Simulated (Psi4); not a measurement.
**Run report: SiCl$_{3}$O, energy and gradient calculation**

SiCl$_{3}$O, multiplicity 2, computed with HF/3-21G, UHF (Psi4 1.11).

A bond length was changed on purpose from its optimised value. The run did not end well.

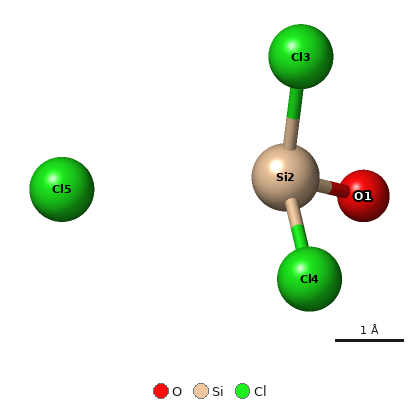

*The structure as given in the input (ball-and-stick view, seen at a tilt; atoms are numbered from 1 in the order of the input). Sticks are drawn by distance; a stretched bond gets none, so the picture shows separate pieces.*

Bond lengths as drawn: Cl–Si 2.02 Å and O–Si 1.65 Å.

Input (run.py):
```python
import psi4

psi4.set_memory('2200 MB')
psi4.set_num_threads(1)
psi4.set_output_file('output.dat', False)

geom = psi4.geometry("""
0 2
O     -0.174576    -2.226532     1.578967
Si    -0.950976    -1.174532     0.580667
Cl    -2.526076    -0.300132     1.490167
Cl    -1.532376    -2.421232    -0.899033
Cl     1.275600     1.425900    -0.633600
symmetry c1
""")

options = {'basis': '3-21G', 'reference': 'uhf', 'puream': True, 'e_convergence': 1e-09, 'd_convergence': 1e-08, 'scf_type': 'pk', 'maxiter': 100}
psi4.set_options(options)

result, w = psi4.gradient('scf', molecule=geom, return_wfn=True)
psi4.oeprop(w, 'DIPOLE', 'LOWDIN_CHARGES', 'MAYER_INDICES')
print('gradient / Eh bohr^-1')
print(result.np.round(6))
print(f'energy = {w.energy():.10f} Eh')
for k, v in sorted(psi4.core.scalar_variables().items()):
    print(f'{k:45s} {v:18.10f}')
```

Machine: 1 thread of Intel Xeon @ 2.50GHz (Skylake/Cascade Lake), 32 GiB of memory available, shared host.

Command:
```bash
python run.py
```

The program's output:
```
Psi4 1.11 release

gradient() will perform analytic gradient computation.

   => Loading Basis Set <=

    Name: 3-21G
    Role: ORBITAL
    Keyword: BASIS

         ---------------------------------------------------------
                                   SCF
                              UHF Reference
                        1 Threads,   2098 MiB Core
         ---------------------------------------------------------

  ==> Geometry <==

    Molecular point group: c1
    Full point group: C1

    Geometry (in Angstrom), charge = 0, multiplicity = 2:

       Center              X                  Y                   Z               Mass
    ------------   -----------------  -----------------  -----------------  -----------------
         O            0.676527022382    -1.462325270909     1.310185677329    15.994914619570
         SI          -0.099872977618    -0.410325270909     0.311885677329    27.976926534650
         CL          -1.674972977618     0.464074729091     1.221385677329    34.968852682000
         CL          -0.681272977618    -1.657025270909    -1.167814322671    34.968852682000
         CL           2.126703022382     2.190106729091    -0.902381322671    34.968852682000

  Running in c1 symmetry.

  Rotational constants: A =      0.06177  B =      0.03050  C =      0.02508 [cm^-1]
  Rotational constants: A =   1851.79632  B =    914.49389  C =    752.00160 [MHz]
  Nuclear repulsion =  370.894283541176662

  Charge       = 0
  Multiplicity = 2
  Electrons    = 73
  Nalpha       = 37
  Nbeta        = 36

  ==> Algorithm <==

  SCF Algorithm Type is PK.
  DIIS enabled.
  MOM disabled.
  Fractional occupation disabled.
  Guess Type is SAD.
  Energy threshold   = 1.00e-09
  Density threshold  = 1.00e-08
  Integral threshold = 1.00e-12

  ==> Primary Basis <==

  Basis Set: 3-21G
    Blend: 3-21G
    Number of shells: 33
    Number of basis functions: 61
    Number of Cartesian functions: 61
    Spherical Harmonics?: true
    Max angular momentum: 1

  ==> Integral Setup <==

  Using in-core PK algorithm.
   Calculation information:
      Number of atoms:                   5
      Number of AO shells:              33
      Number of primitives:             69
      Number of atomic orbitals:        61
      Number of basis functions:        61

      Integral cutoff                 1.00e-12
      Number of threads:                 1

  Performing in-core PK
  Using 3577772 doubles for integral storage.
  We computed 96151 shell quartets total.
  Whereas there are 157641 unique shell quartets.

  ==> DiskJK: Disk-Based J/K Matrices <==

    J tasked:                  Yes
    K tasked:                  Yes
    wK tasked:                  No
    Memory [MiB]:             1573
    Schwarz Cutoff:          1E-12

  Minimum eigenvalue in the overlap matrix is 2.1814513520E-02.
  Reciprocal condition number of the overlap matrix is 6.5336205264E-03.
    Using symmetric orthogonalization.

  ==> Pre-Iterations <==

  SCF Guess: Superposition of Atomic Densities via on-the-fly atomic UHF (no occupation information).

   -------------------------
    Irrep   Nso     Nmo
   -------------------------
     A         61      61
   -------------------------
    Total      61      61
   -------------------------

  ==> Iterations <==

                        Total Energy        Delta E     RMS |[F,P]|

   @UHF iter SAD: -1732.85219553470301   -1.73285e+03   0.00000e+00
   @UHF iter   1: -1733.43985660190856   -5.87661e-01   1.05212e-02 DIIS/ADIIS
   @UHF iter   2: -1733.23180895002702    2.08048e-01   1.67537e-02 DIIS/ADIIS
   @UHF iter   3: -1733.69584328878227   -4.64034e-01   1.01894e-03 DIIS/ADIIS
   @UHF iter   4: -1733.70015918343961   -4.31589e-03   7.03034e-04 DIIS/ADIIS
   @UHF iter   5: -1733.70178695344748   -1.62777e-03   3.53419e-04 DIIS/ADIIS
   @UHF iter   6: -1733.70259073394618   -8.03780e-04   1.31670e-04 DIIS/ADIIS
   @UHF iter   7: -1733.70279721700399   -2.06483e-04   5.50578e-05 DIIS
   @UHF iter   8: -1733.70284099140395   -4.37744e-05   5.49302e-05 DIIS
   @UHF iter   9: -1733.70279921194651    4.17795e-05   3.89493e-05 DIIS
[... 81 lines of further cycles ...]
   @UHF iter  91: -1733.70277639696974   -1.28921e-10   2.01748e-08 DIIS
   @UHF iter  92: -1733.70277639704977   -8.00355e-11   1.98065e-08 DIIS
   @UHF iter  93: -1733.70277639702863    2.11458e-11   1.97124e-08 DIIS
   @UHF iter  94: -1733.70277639695996    6.86668e-11   1.96071e-08 DIIS
   @UHF iter  95: -1733.70277639691676    4.32010e-11   1.96396e-08 DIIS
   @UHF iter  96: -1733.70277639694268   -2.59206e-11   1.95752e-08 DIIS
   @UHF iter  97: -1733.70277639705955   -1.16870e-10   1.94339e-08 DIIS
   @UHF iter  98: -1733.70277639718825   -1.28694e-10   1.95791e-08 DIIS
   @UHF iter  99: -1733.70277639714641    4.18368e-11   1.89594e-08 DIIS
   @UHF iter 100: -1733.70277639713777    8.64020e-12   1.78079e-08 DIIS

PsiException: Could not converge SCF iterations in 100 iterations.

  Failed to converge.
```

What the run reported:

| quantity | value |
| --- | --- |
| outcome | not converged |
| wall time | 4.8 s |
| peak memory | 0.2 GiB |

The run did not converge: “psi4.driver.p4util.exceptions.SCFConvergenceError: Could not converge SCF iterations in 100 iterations.” Its last values are not results.
